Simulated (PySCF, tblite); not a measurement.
# C₂H₅FSe: a rotation path, then NMR shifts and spin-spin couplings on frames

Aim: move C₂H₅FSe (`C[Se]CF`) away from its starting geometry and see how NMR shifts and spin-spin couplings follow the geometry.

The runs use tblite 0.8.0 and PySCF 2.14.0, with density-fitted response routines of our own; the level of theory stands in each step. All values are computed, except where a source is named. Atoms are numbered from 0 throughout.

## 1. The molecule as given

9 atoms, charge 0, multiplicity 1; geometry from: GFN2-xTB.

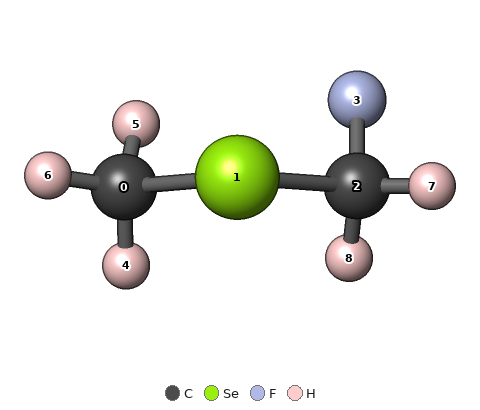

The starting geometry (carbon dark grey, selenium green, fluorine light blue, hydrogen pink), atoms numbered.

## 2. A band between two rotamers with GFN2-xTB

Job settings and geometry (Å):

```
{"job": {"kind": "neb", "xc": "GFN2-xTB", "basis": "xTB", "atoms": [3, 2, 1, 0], "turn": 120}, "charge": 0, "multiplicity": 1}
C     -1.443769    -0.174654    -0.105160
Se    -0.047131     0.764142    -1.097942
C      1.431739     0.253306     0.085045
F      1.616836    -1.091796     0.063899
H     -1.567177     0.285860     0.872351
H     -1.156380    -1.218443    -0.009248
H     -2.363848    -0.091908    -0.676671
H      2.345709     0.734969    -0.271393
H      1.197582     0.544517     1.113938
```

With the program's defaults for keys left out, this is: GFN2-xTB climbing-image nudged elastic band, gas phase.

Run with:

```bash
OMP_NUM_THREADS=1 python probes_run.py task.json out
```

This one command runs all jobs of the session in turn.

The log of the run:

```text
image   E - E0 / eV
  0      -0.0000
  1       0.0118
  2       0.0379
  3       0.0669
  4       0.0876
  5       0.0951
  6       0.0928
  7       0.0883
  8       0.0862
```

The final band, with the dihedral F3–C2–Se1–C0:

```csv
image,dihedral (°),energy (eV),energy (kcal/mol)
0,64,0.000,0.0
1,80,0.012,0.3
2,95,0.038,0.9
3,110,0.067,1.5
4,126,0.088,2.0
5,141,0.095,2.2
6,156,0.093,2.1
7,171,0.088,2.0
8,184,0.086,2.0
```

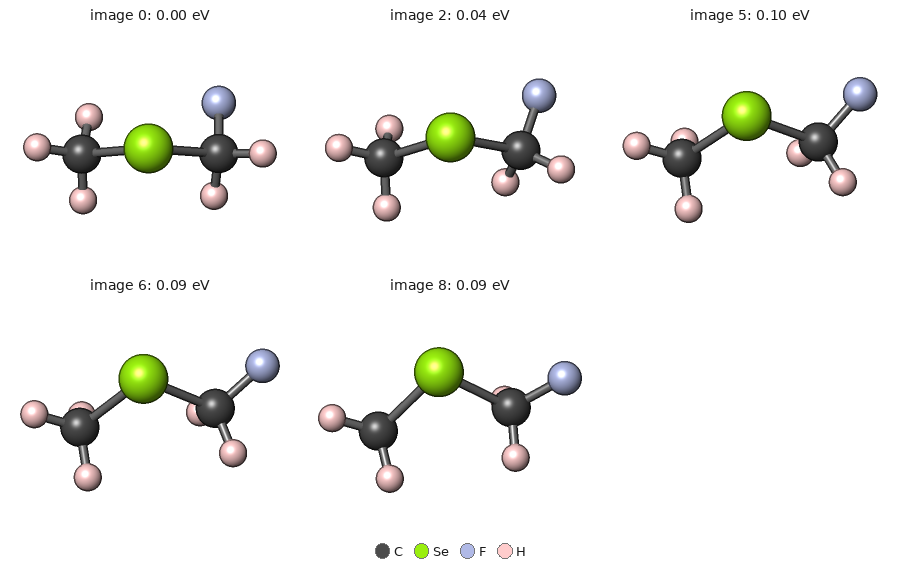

Images along the band.

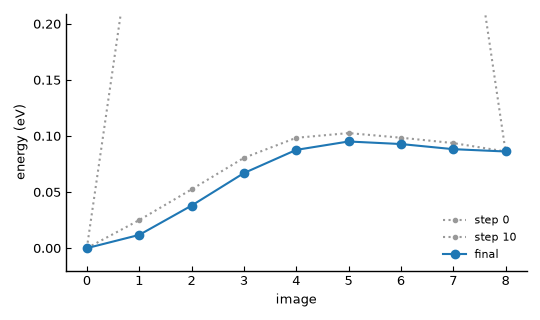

Energy along the band, early and final.

## 3. Nuclear shieldings: image 0, PBE0/pcSseg-1

Job settings and geometry (Å):

```
{"job": {"kind": "nmr", "xc": "PBE0", "basis": "pcSseg-1", "pop": false}, "charge": 0, "multiplicity": 1}
C     -1.443800    -0.174700    -0.105200
Se    -0.047100     0.764100    -1.097900
C      1.431700     0.253300     0.085000
F      1.616800    -1.091800     0.063900
H     -1.567200     0.285900     0.872400
H     -1.156400    -1.218400    -0.009200
H     -2.363800    -0.091900    -0.676700
H      2.345700     0.735000    -0.271400
H      1.197600     0.544500     1.113900
```

With the program's defaults for keys left out, this is: GIAO PBE0/pcSseg-1 NMR shielding, non-relativistic, gas phase.

The log of the run:

```text
coarse grid: 35352 points
cycle   1  E = -2579.8057007416  dE = -7.843e-01  |g| = 7.867e-01  |ddm| = 2.659e+00
cycle   2  E = -2579.7763525985  dE =  2.935e-02  |g| = 7.473e-01  |ddm| = 6.240e-01
cycle   3  E = -2579.8446987309  dE = -6.835e-02  |g| = 1.980e-01  |ddm| = 4.720e-01
cycle   4  E = -2579.8510752130  dE = -6.376e-03  |g| = 2.978e-02  |ddm| = 1.191e-01
cycle   5  E = -2579.8511525823  dE = -7.737e-05  |g| = 5.199e-03  |ddm| = 1.639e-02
cycle   6  E = -2579.8511567536  dE = -4.171e-06  |g| = 1.691e-03  |ddm| = 7.818e-03
final grid: 73960 points
cycle   7  E = -2579.8511649201  dE =  5.864e-07  |g| = 2.405e-03  |ddm| = 4.376e-03
cycle   8  E = -2579.8511636257  dE =  1.294e-06  |g| = 3.452e-03  |ddm| = 5.680e-03
cycle   9  E = -2579.8511663147  dE = -2.689e-06  |g| = 9.425e-05  |ddm| = 3.144e-03
cycle  10  E = -2579.8511663172  dE = -2.464e-09  |g| = 3.197e-05  |ddm| = 1.419e-04
cycle  11  E = -2579.8511663173  dE = -1.874e-10  |g| = 2.951e-06  |ddm| = 1.894e-05
converged SCF energy = -2579.8511663173

GIAO shielding tensors (ppm)
atom      isotropic    diamagn.    paramagn.     s11        s22        s33       span
  0 C      174.008     248.013     -74.005    155.646    175.447    190.931     35.285
  1 Se    1556.311    2997.937   -1441.626   1087.479   1492.798   2088.655   1001.177
  2 C       92.843     241.018    -148.174     39.593     92.169    146.768    107.175
  3 F      402.646     473.852     -71.206    339.632    403.342    464.963    125.330
  4 H       29.468      29.538      -0.071     23.562     26.914     37.926     14.364
  5 H       29.084      29.599      -0.516     22.574     27.679     36.998     14.425
  6 H       29.957      28.631       1.326     24.332     26.752     38.785     14.453
  7 H       25.807      27.519      -1.712     19.848     26.069     31.503     11.655
  8 H       25.648      28.520      -2.871     18.689     27.006     31.250     12.561
```

Wall time 6.9 s (1 thread, shared host).

Shifts follow as δ = σ(reference) − σ, with reference shieldings (ppm) from runs at the same level and on the same kind of geometry: ¹H TMS 31.72, ¹³C TMS 186.9, ¹⁹F CFCl3 170.9, ⁷⁷Se Me2Se 1758. The references are single molecules in the gas phase, so shifts against H2O, NH3, PH3, H3PO4 or CFCl3 are not on the usual liquid scales and can be off by tens of ppm. Each atom is listed at this fixed geometry, with no averaging over motion; a spectrum would average atoms that exchange fast.

```csv
atoms,environment,σ (ppm),δ (ppm)
C2,sp3 CH2 bonded to F and Se,92.8,94.1
C0,methyl carbon bonded to Se,174.0,12.9
H8,hydrogen on an sp3 CH2 bonded to F and Se,25.65,6.07
H7,hydrogen on an sp3 CH2 bonded to F and Se,25.81,5.91
H5,hydrogen on a methyl carbon bonded to Se,29.08,2.63
H4,hydrogen on a methyl carbon bonded to Se,29.47,2.25
H6,hydrogen on a methyl carbon bonded to Se,29.96,1.76
Se1,selenium bonded to 2 C,1556,202
F3,fluorine on an sp3 carbon,402.6,-231.7
```

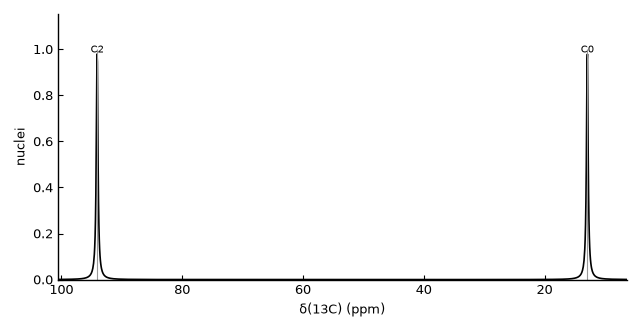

¹³C lines at the computed shifts, without couplings. Lines are broadened to a width of 0.32 ppm (Lorentzian).

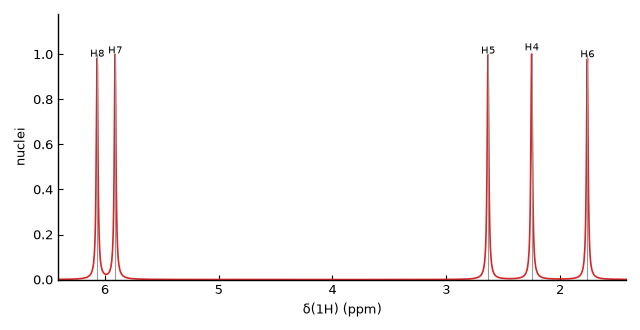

¹H lines at the computed shifts, without couplings. Lines are broadened to a width of 0.02 ppm (Lorentzian).

## 4. Indirect couplings: image 0, B3LYP/pcSseg-1+pcJ-1

The job, as its differences from that of step 3:

```diff
@@ -1,2 +1,2 @@
-{"job": {"kind": "nmr", "xc": "PBE0", "basis": "pcSseg-1", "pop": false}, "charge": 0, "multiplicity": 1}
+{"job": {"kind": "j", "xc": "B3LYP", "basis": "pcJ-1"}, "charge": 0, "multiplicity": 1}
 C     -1.443800    -0.174700    -0.105200
```

With the program's defaults for keys left out, this is: B3LYP/pcJ-1 Se:pcSseg-1 indirect spin-spin coupling, non-relativistic, gas phase.

The log of the run:

```text
coarse grid: 35352 points
cycle   1  E = -2580.3451843565  dE = -8.056e-01  |g| = 8.452e-01  |ddm| = 2.459e+00
cycle   2  E = -2580.2969692037  dE =  4.822e-02  |g| = 8.723e-01  |ddm| = 7.274e-01
cycle   3  E = -2580.3890476432  dE = -9.208e-02  |g| = 2.340e-01  |ddm| = 5.663e-01
cycle   4  E = -2580.3977732719  dE = -8.726e-03  |g| = 3.512e-02  |ddm| = 1.462e-01
cycle   5  E = -2580.3978825669  dE = -1.093e-04  |g| = 7.652e-03  |ddm| = 2.002e-02
cycle   6  E = -2580.3978929017  dE = -1.033e-05  |g| = 2.372e-03  |ddm| = 1.069e-02
cycle   7  E = -2580.3978944535  dE = -1.552e-06  |g| = 5.706e-04  |ddm| = 2.668e-03
final grid: 73960 points
cycle   8  E = -2580.3978898776  dE =  3.219e-08  |g| = 7.125e-04  |ddm| = 1.210e-03
cycle   9  E = -2580.3978897710  dE =  1.066e-07  |g| = 9.500e-04  |ddm| = 1.321e-03
cycle  10  E = -2580.3978899916  dE = -2.206e-07  |g| = 1.157e-04  |ddm| = 8.030e-04
cycle  11  E = -2580.3978899939  dE = -2.323e-09  |g| = 6.924e-06  |ddm| = 1.052e-04
cycle  12  E = -2580.3978899939  dE = -1.182e-11  |g| = 3.517e-06  |ddm| = 1.255e-05
converged SCF energy = -2580.3978899939

Indirect spin-spin couplings (Hz)
  i      j    bonds     total        FC       PSO       DSO        SD
  0 C    2 C    2     -0.816    -0.816    -0.002    -0.003     0.006
  0 C    3 F    3      1.239     1.080     0.005     0.044     0.110
  0 C    4 H    1    148.649   146.452     0.834     0.978     0.385
  0 C    5 H    1    152.813   150.681     0.721     1.002     0.409
  0 C    6 H    1    148.569   146.387     0.837     0.959     0.386
  0 C    7 H    3      5.407     5.696     0.362    -0.630    -0.021
  0 C    8 H    3      3.532     3.460    -0.020     0.146    -0.053
  2 C    3 F    1   -296.328  -318.547     6.885     0.963    14.371
  2 C    4 H    3      0.726     0.784    -0.118     0.104    -0.044
  2 C    5 H    3      3.844     3.854    -0.077     0.126    -0.059
  2 C    6 H    3      8.182     8.511     0.270    -0.584    -0.016
  2 C    7 H    1    172.073   170.681    -0.354     1.356     0.390
  2 C    8 H    1    175.853   174.457    -0.365     1.381     0.379
  3 F    4 H    4      3.134     2.473     1.274    -0.362    -0.250
  3 F    5 H    4      2.685     2.121    -0.717     1.409    -0.129
  3 F    6 H    4      1.228     1.676     1.102    -1.313    -0.236
  3 F    7 H    2     51.813    46.778     8.569    -0.796    -2.738
  3 F    8 H    2     61.345    56.573     8.427    -0.719    -2.936
  4 H    5 H    2     -8.094    -9.348     2.952    -1.966     0.268
  4 H    6 H    2    -11.866   -13.113     3.014    -2.043     0.276
  4 H    7 H    4     -0.964    -0.438     1.142    -1.650    -0.019
  4 H    8 H    4      0.858     0.318    -1.241     1.755     0.025
  5 H    6 H    2    -12.352   -13.622     2.958    -1.972     0.284
  5 H    7 H    4     -0.970    -0.478     1.367    -1.848    -0.011
  6 H    7 H    4      1.027     2.043     1.556    -2.607     0.034
  6 H    8 H    4     -0.948    -0.505     1.166    -1.601    -0.008
  7 H    8 H    2     -6.229    -7.473     2.546    -1.616     0.314
```

Wall time 30 s (1 thread, shared host).

A choice of the couplings up to four bonds, sorted by the number of bonds; isotopes 13C, 19F, 1H:

```csv
pair,bonds,J (Hz),Fermi contact (Hz),dihedral (°)
C2–F3,1,-296.3,-318.5,–
C2–H8,1,175.9,174.5,–
C2–H7,1,172.1,170.7,–
C0–H5,1,152.8,150.7,–
C0–H4,1,148.6,146.5,–
C0–H6,1,148.6,146.4,–
F3–H8,2,61.3,56.6,–
F3–H7,2,51.8,46.8,–
H5–H6,2,-12.4,-13.6,–
H4–H6,2,-11.9,-13.1,–
H4–H5,2,-8.1,-9.3,–
H7–H8,2,-6.2,-7.5,–
C2–H6,3,8.2,8.5,-174
C0–H7,3,5.4,5.7,-177
C2–H5,3,3.8,3.9,-55
C0–H8,3,3.5,3.5,-55
C0–F3,3,1.2,1.1,64
F3–H4,4,3.1,2.5,–
F3–H5,4,2.7,2.1,–
F3–H6,4,1.2,1.7,–
H6–H7,4,1.0,2.0,–
```

The response was solved for the nuclei of C, F, H alone, so couplings that need other nuclei can be missing.

## 5. NMR shieldings: image 2, PBE0/pcSseg-1

Job settings and geometry (Å):

```
{"job": {"kind": "nmr", "xc": "PBE0", "basis": "pcSseg-1", "pop": false}, "charge": 0, "multiplicity": 1}
C     -1.463700    -0.113300    -0.074500
Se    -0.014800     0.546200    -1.213300
C      1.436300     0.179200     0.056200
F      2.015000    -1.026400    -0.179000
H     -1.567200     0.548100     0.783100
H     -1.235700    -1.128600     0.241000
H     -2.378400    -0.103600    -0.661800
H      2.206800     0.947100    -0.041800
H      1.015400     0.157300     1.064900
```

With the program's defaults for keys left out, this is: GIAO PBE0/pcSseg-1 NMR shielding, non-relativistic, gas phase.

The log of the run:

```text
coarse grid: 35352 points
cycle   1  E = -2579.8031916888  dE = -7.861e-01  |g| = 7.903e-01  |ddm| = 2.661e+00
cycle   2  E = -2579.7735297771  dE =  2.966e-02  |g| = 7.557e-01  |ddm| = 6.348e-01
cycle   3  E = -2579.8433328867  dE = -6.980e-02  |g| = 1.958e-01  |ddm| = 4.720e-01
cycle   4  E = -2579.8494553188  dE = -6.122e-03  |g| = 3.008e-02  |ddm| = 1.150e-01
cycle   5  E = -2579.8495323362  dE = -7.702e-05  |g| = 5.797e-03  |ddm| = 1.694e-02
cycle   6  E = -2579.8495380997  dE = -5.763e-06  |g| = 1.817e-03  |ddm| = 8.504e-03
final grid: 73960 points
cycle   7  E = -2579.8495605777  dE =  7.313e-07  |g| = 2.604e-03  |ddm| = 4.632e-03
cycle   8  E = -2579.8495589763  dE =  1.601e-06  |g| = 3.758e-03  |ddm| = 6.174e-03
cycle   9  E = -2579.8495622792  dE = -3.303e-06  |g| = 1.190e-04  |ddm| = 3.437e-03
cycle  10  E = -2579.8495622822  dE = -3.039e-09  |g| = 3.748e-05  |ddm| = 1.369e-04
cycle  11  E = -2579.8495622825  dE = -2.228e-10  |g| = 1.724e-06  |ddm| = 2.063e-05
converged SCF energy = -2579.8495622825

GIAO shielding tensors (ppm)
atom      isotropic    diamagn.    paramagn.     s11        s22        s33       span
  0 C      170.262     248.050     -77.788    146.127    176.014    188.644     42.518
  1 Se    1553.760    2997.629   -1443.869   1034.621   1511.190   2115.468   1080.848
  2 C       88.529     241.499    -152.970     34.153     92.715    138.718    104.565
  3 F      391.349     471.756     -80.406    348.541    358.708    466.799    118.258
  4 H       29.308      29.510      -0.201     23.186     27.155     37.584     14.398
  5 H       29.097      29.685      -0.588     22.960     27.471     36.860     13.900
  6 H       29.911      28.575       1.335     24.282     26.622     38.828     14.546
  7 H       25.482      27.731      -2.249     18.742     26.927     30.776     12.034
  8 H       26.012      29.150      -3.138     19.803     27.491     30.743     10.939
```

It took 6.5 s on 1 thread, shared host.

This run: δ C2 98.4, C0 16.7, Se1 205, F3 -220.4, H7 6.24, H8 5.70 ppm.

## 6. J couplings: image 2, B3LYP/pcSseg-1+pcJ-1

The job, as its differences from that of step 5:

```diff
@@ -1,2 +1,2 @@
-{"job": {"kind": "nmr", "xc": "PBE0", "basis": "pcSseg-1", "pop": false}, "charge": 0, "multiplicity": 1}
+{"job": {"kind": "j", "xc": "B3LYP", "basis": "pcJ-1"}, "charge": 0, "multiplicity": 1}
 C     -1.463700    -0.113300    -0.074500
```

Level: B3LYP/pcJ-1 Se:pcSseg-1 indirect spin-spin coupling, non-relativistic, gas phase.

The log of the run:

```text
coarse grid: 35352 points
cycle   1  E = -2580.3427279587  dE = -8.075e-01  |g| = 8.488e-01  |ddm| = 2.463e+00
cycle   2  E = -2580.2942417918  dE =  4.849e-02  |g| = 8.808e-01  |ddm| = 7.376e-01
cycle   3  E = -2580.3878705530  dE = -9.363e-02  |g| = 2.312e-01  |ddm| = 5.655e-01
cycle   4  E = -2580.3962084083  dE = -8.338e-03  |g| = 3.556e-02  |ddm| = 1.413e-01
cycle   5  E = -2580.3963184113  dE = -1.100e-04  |g| = 8.566e-03  |ddm| = 2.092e-02
cycle   6  E = -2580.3963327965  dE = -1.439e-05  |g| = 2.372e-03  |ddm| = 1.148e-02
cycle   7  E = -2580.3963343763  dE = -1.580e-06  |g| = 5.007e-04  |ddm| = 2.615e-03
final grid: 73960 points
cycle   8  E = -2580.3963569392  dE =  7.563e-09  |g| = 6.030e-04  |ddm| = 1.122e-03
cycle   9  E = -2580.3963568749  dE =  6.429e-08  |g| = 7.770e-04  |ddm| = 1.097e-03
cycle  10  E = -2580.3963570176  dE = -1.427e-07  |g| = 1.062e-04  |ddm| = 6.443e-04
cycle  11  E = -2580.3963570197  dE = -2.069e-09  |g| = 6.718e-06  |ddm| = 9.598e-05
cycle  12  E = -2580.3963570197  dE = -1.637e-11  |g| = 3.350e-06  |ddm| = 1.123e-05
converged SCF energy = -2580.3963570197

Indirect spin-spin couplings (Hz)
  i      j    bonds     total        FC       PSO       DSO        SD
  0 C    2 C    2     -0.439    -0.407    -0.043     0.002     0.009
  0 C    3 F    3     -1.921    -1.927     0.301    -0.155    -0.140
  0 C    4 H    1    150.138   147.958     0.828     0.963     0.389
  0 C    5 H    1    151.161   149.023     0.769     0.973     0.396
  0 C    6 H    1    147.668   145.511     0.832     0.942     0.383
  0 C    7 H    3      5.301     5.554     0.315    -0.532    -0.035
  0 C    8 H    3      6.342     6.216    -0.164     0.360    -0.071
  2 C    3 F    1   -296.388  -317.688     6.132     0.947    14.221
  2 C    4 H    3      0.578     0.622    -0.125     0.111    -0.030
  2 C    5 H    3      4.761     4.850    -0.224     0.195    -0.060
  2 C    6 H    3     10.156    10.512     0.226    -0.561    -0.021
  2 C    7 H    1    175.177   173.754    -0.331     1.354     0.400
  2 C    8 H    1    171.589   170.187    -0.376     1.403     0.374
  3 F    4 H    4      3.436     3.157     1.445    -0.954    -0.213
  3 F    5 H    4      4.483     3.741     0.434     0.556    -0.248
  3 F    6 H    4      0.636     0.938     1.353    -1.486    -0.170
  3 F    7 H    2     58.269    53.971     8.057    -0.813    -2.946
  3 F    8 H    2     55.550    50.928     8.233    -0.710    -2.902
  4 H    5 H    2     -7.574    -8.812     3.019    -2.047     0.265
  4 H    6 H    2    -11.939   -13.196     3.012    -2.044     0.288
  4 H    7 H    4     -0.390    -0.054     0.682    -1.001    -0.016
  4 H    8 H    4      0.432    -0.223    -1.433     2.062     0.026
  5 H    6 H    2    -12.537   -13.785     2.984    -2.019     0.284
  5 H    7 H    4     -0.900    -0.433     1.283    -1.738    -0.012
  6 H    7 H    4      1.562     2.520     1.479    -2.455     0.019
  6 H    8 H    4     -0.507    -0.241     1.136    -1.400    -0.002
  7 H    8 H    2     -7.123    -8.371     2.524    -1.582     0.305
```

Wall time 31 s (1 thread, shared host).

This run: J(C2,F3) -296.4 Hz, J(C2,H7) 173.4 Hz, J(C0,H4) 149.7 Hz (means over like pairs).

## 7. Shielding tensors: image 5, PBE0/pcSseg-1

Job settings and geometry (Å):

```
{"job": {"kind": "nmr", "xc": "PBE0", "basis": "pcSseg-1", "pop": false}, "charge": 0, "multiplicity": 1}
C     -1.481800    -0.015400    -0.051900
Se     0.004300     0.145900    -1.313500
C      1.436400     0.060400     0.047800
F      2.478100    -0.668900    -0.414700
H     -1.514900     0.859100     0.592200
H     -1.356500    -0.923300     0.533900
H     -2.395400    -0.076900    -0.636700
H      1.806600     1.062800     0.282100
H      1.036700    -0.437700     0.935600
```

With the program's defaults for keys left out, this is: GIAO PBE0/pcSseg-1 NMR shielding, non-relativistic, gas phase.

The log of the run:

```text
coarse grid: 35352 points
cycle   1  E = -2579.8001179856  dE = -7.874e-01  |g| = 7.842e-01  |ddm| = 2.669e+00
cycle   2  E = -2579.7739818332  dE =  2.614e-02  |g| = 7.337e-01  |ddm| = 6.208e-01
cycle   3  E = -2579.8394742215  dE = -6.549e-02  |g| = 1.956e-01  |ddm| = 4.497e-01
cycle   4  E = -2579.8454817415  dE = -6.008e-03  |g| = 3.169e-02  |ddm| = 1.090e-01
cycle   5  E = -2579.8455660978  dE = -8.436e-05  |g| = 6.860e-03  |ddm| = 1.959e-02
cycle   6  E = -2579.8455757233  dE = -9.625e-06  |g| = 1.726e-03  |ddm| = 9.564e-03
final grid: 73960 points
cycle   7  E = -2579.8455761247  dE =  5.976e-07  |g| = 2.371e-03  |ddm| = 4.142e-03
cycle   8  E = -2579.8455748338  dE =  1.291e-06  |g| = 3.390e-03  |ddm| = 5.454e-03
cycle   9  E = -2579.8455775917  dE = -2.758e-06  |g| = 1.686e-04  |ddm| = 3.022e-03
cycle  10  E = -2579.8455775959  dE = -4.232e-09  |g| = 4.212e-05  |ddm| = 1.261e-04
cycle  11  E = -2579.8455775962  dE = -2.765e-10  |g| = 2.498e-06  |ddm| = 2.223e-05
converged SCF energy = -2579.8455775962

GIAO shielding tensors (ppm)
atom      isotropic    diamagn.    paramagn.     s11        s22        s33       span
  0 C      171.885     247.987     -76.102    151.102    175.949    188.604     37.502
  1 Se    1627.667    2997.617   -1369.950   1149.771   1519.244   2213.986   1064.216
  2 C       91.325     242.374    -151.048     37.009     89.483    147.484    110.475
  3 F      397.342     468.508     -71.165    334.871    381.656    475.499    140.628
  4 H       29.564      29.613      -0.049     23.093     27.268     38.330     15.238
  5 H       29.555      29.632      -0.078     23.528     27.573     37.564     14.036
  6 H       29.937      28.505       1.431     24.404     26.563     38.843     14.439
  7 H       25.171      28.069      -2.898     18.879     26.581     30.053     11.174
  8 H       26.250      29.335      -3.085     20.418     27.902     30.431     10.013
```

Run time: 6.7 s. Hardware: 1 thread, shared host.

Key values: δ C2 95.6, C0 15.0, Se1 131, F3 -226.4, H7 6.55, H8 5.47 ppm.

[end of part 1 of 2]
